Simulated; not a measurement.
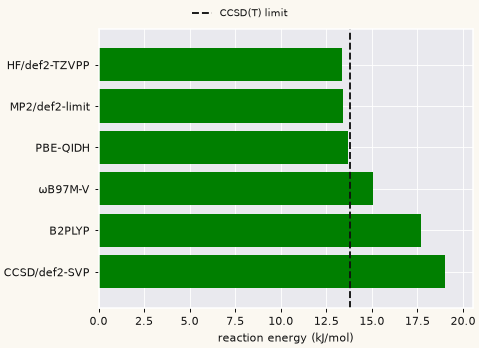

Electronic reaction energy of CH₅GaOSe (C[O][GaH][SeH]) + NH₃ (N) → GaNH₄Se ([NH2][GaH][SeH]) + CH₄O (CO) (SMILES in brackets) at several levels (functionals in def2-TZVPP unless a basis is named), isolated molecules at PBE0-D4 triple-zeta geometries, minima by their frequencies, no zero-point or thermal terms. The line is frozen-core CCSD(T) at the basis limit (MP2 extrapolated from triple and quadruple zeta, plus CCSD(T) less MP2 in a smaller set). PBE-QIDH and B2PLYP hold a correlation term that converges slowly with the basis, so part of the distance to the limit is basis error. No dispersion term is added to PBE-QIDH and B2PLYP. The distance of CCSD/def2-SVP to the limit includes basis error.

### What range do the values span, the line included?

From 13.4 kJ/mol (HF/def2-TZVPP) to 19.0 kJ/mol (CCSD/def2-SVP).

### Give the values.

```
         level  kJ/mol  less CCSD(T) limit
 HF/def2-TZVPP    13.4                −0.4
MP2/def2-limit    13.4                −0.4
      PBE-QIDH    13.7                −0.1
       ωB97M-V    15.0                 1.3
        B2PLYP    17.7                 3.9
 CCSD/def2-SVP    19.0                 5.2
 CCSD(T) limit    13.8                 0.0
```

Note: no scalar relativity up to krypton; outer-core shells are correlated without core-valence functions, which makes the correlated values less sure; one conformer of each flexible molecule.
